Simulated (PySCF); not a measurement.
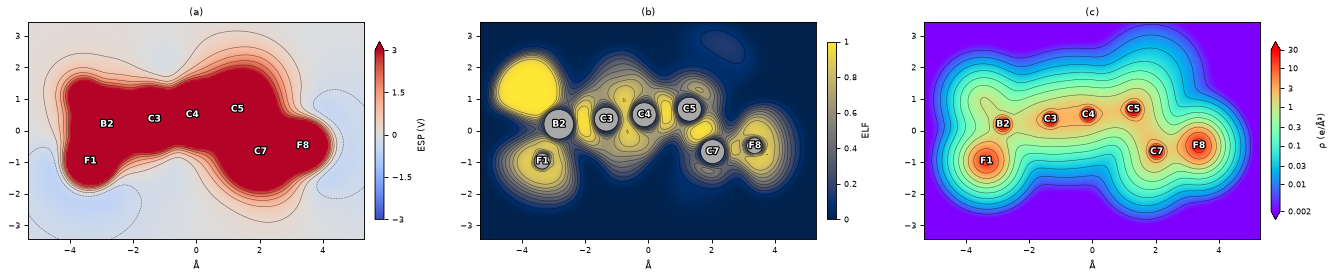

*C$_{4}$H$_{3}$BBrF$_{3}$. (a) electrostatic potential; (b) ELF; (c) total electron density on the plane of atoms C4, C5 and C7. Grey discs cover the atomic cores in the ELF map.*

Geometry: GFN2-xTB.

Level of theory: wB97X-D/def2-SVPD, SCF density, gas phase in PySCF.

```xyz
12

F     3.0190   -1.7688   -1.2868
B     2.8517   -0.5210   -0.9227
C     1.5156   -0.0899   -0.3499
C     0.4588    0.2598    0.1175
C    -0.8089    0.7077    0.6278
Br   -1.3050    2.4266   -0.2110
C    -1.9249   -0.2955    0.3292
F    -3.0755    0.0880    0.9173
F    -1.6084   -1.4986    0.8581
H     3.7469    0.2233   -1.0624
H    -0.7608    0.8948    1.7050
H    -2.1073   -0.4271   -0.7481
```

### Read the bonding off the picture.

The section cuts through F, B and C sites. C–C (1.21 Å): the density is about 2.7 e/Å³ at the midpoint; the ELF peaks at about 0.85 between the atoms: a short, multiple covalent bond. B–F (1.31 Å): ρ is about 2.2 e/Å³ halfway; the ELF peaks at about 0.85 between the atoms: a polar covalent bond. C–F (1.35 Å): ρ is about 2.3 e/Å³ halfway, with its minimum of 1.8 e/Å³ about 0.5 Å from C; the ELF peaks at about 0.85 between the atoms, as expected for a shared but strongly polarised pair. C–B (1.52 Å): the density is about 1.5 e/Å³ at the midpoint; the ELF peaks at about 1 between the atoms: localised, covalent bonding. The ELF also peaks beside F1 and F8, away from the bonds: lone-pair regions. Outside the dense part of the molecule the potential is most negative (−0.6 V) near F1.

Time and hardware: the TDDFT wB97X-D/def2-SVPD run behind this (12 atoms in its input) took 44 s of wall time on one thread of Intel Xeon 6975P-C, with a peak memory of 0.99 GiB. The host was shared with other jobs.
